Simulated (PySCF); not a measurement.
C7H15NOSi

```xyz
25

C     4.2895    0.6364    0.3705
C     3.2094    1.2067    0.9145
O     1.9230    0.9073    0.6686
Si    1.3120   -0.1771   -0.4825
N    -0.3963   -0.0813   -0.4757
C    -1.0844    1.1262   -0.9299
C    -2.2133    1.3060    0.0773
C    -2.6054   -0.1359    0.3637
C    -1.2656   -0.8805    0.4055
C    -1.3710   -2.3339   -0.0248
H     5.2826    0.9806    0.6623
H     4.2274   -0.1706   -0.3648
H     3.3078    2.0115    1.6529
H     1.7349   -1.5574   -0.1159
H     1.8639    0.2399   -1.8029
H    -0.4075    1.9955   -0.9587
H    -1.4948    0.9976   -1.9505
H    -1.8249    1.7859    0.9903
H    -3.0407    1.9209   -0.3064
H    -3.1820   -0.2680    1.2908
H    -3.2172   -0.5295   -0.4663
H    -0.8810   -0.8495    1.4441
H    -0.3970   -2.8426    0.0313
H    -1.7299   -2.3981   -1.0638
H    -2.0726   -2.8823    0.6236
```

Geometry: PBE0-D3(BJ)/def2-SVP.

These are results of PySCF, PBE0/pcSseg-1, SCF density, gas phase, non-relativistic, not measurements.

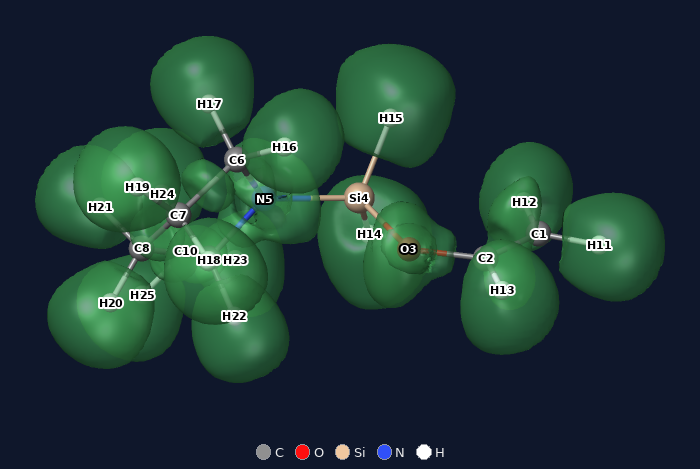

Figure 1. Isosurface of the electron localisation function at 0.75 (green), seen from one side. Only the valence region is drawn (cores and ρ < 0.01 e/Å³ removed).

> Describe the localisation domains.

The ELF exceeds this value in five regions between bonded C–C atoms (shared pairs), 15 regions around hydrogen nuclei, one region on N in which the atom's valence shell and bonds are merged and one region on O in which the atom's valence shell and bonds are merged. Profiles from the grid: C–C (1.34 Å): the ELF peaks at about 0.95 between the atoms: a short, multiple covalent bond. C–O (1.34 Å): the ELF peaks at about 0.90 between the atoms, as expected for a shared but strongly polarised pair.

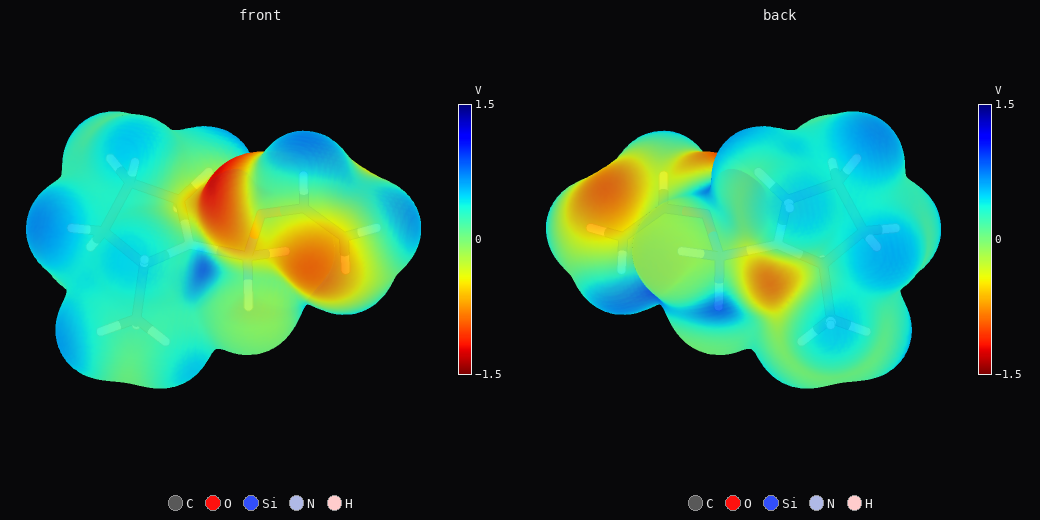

Figure 2. The electrostatic potential painted on the density surface at 0.002 e/bohr³, seen from the front and from behind; the colour scale runs from red (negative) to blue (positive).

> Where is the surface potential most negative and most positive?

The most negative region (about −1.2 V, or −28 kcal/mol for a unit charge) lies over O3, the most positive (about +0.8 V, or +18 kcal/mol for a unit charge) over Si4, H12 and H13. O3 is a likely acceptor of a hydrogen bond.

> What dipole moment does the calculation give?

Its dipole moment is 1.52 D.

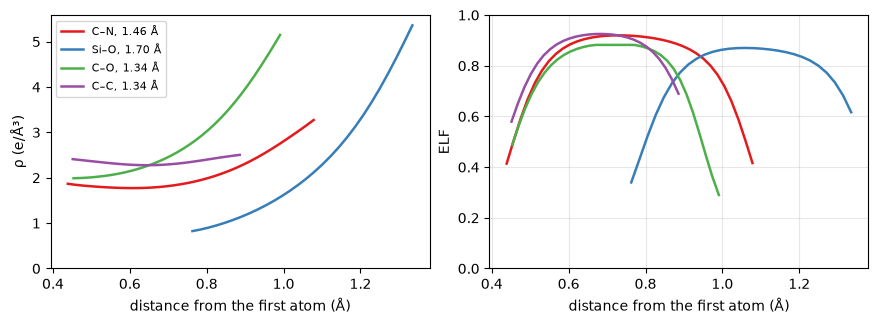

Figure 3. Electron density and electron localisation function along straight lines between neighbouring atoms. The curves leave out the atomic cores.

> What can be read from the curves?

C–N (1.46 Å): the density is about 1.9 e/Å³ at the midpoint; the ELF peaks at about 0.90 between the atoms: a shared electron pair.
Si–O (1.70 Å): ρ is about 1 e/Å³ halfway; the ELF peaks at about 0.85 between the atoms (a shared but strongly polarised pair).
C–O (1.34 Å): ρ is about 2.3 e/Å³ halfway; the ELF peaks at about 0.90 between the atoms, as expected for a polar covalent bond.
C–C (1.34 Å): ρ is about 2.3 e/Å³ halfway; the ELF peaks at about 0.95 between the atoms; a short, multiple covalent bond.

Time and hardware: the PBE0/pcSseg-1 NMR shielding run behind this (25 atoms in its input) took 72 s of wall time on one thread of Arm Neoverse V1, with a peak memory of 1.4 GiB. The host was shared with other jobs, which can slow a run.
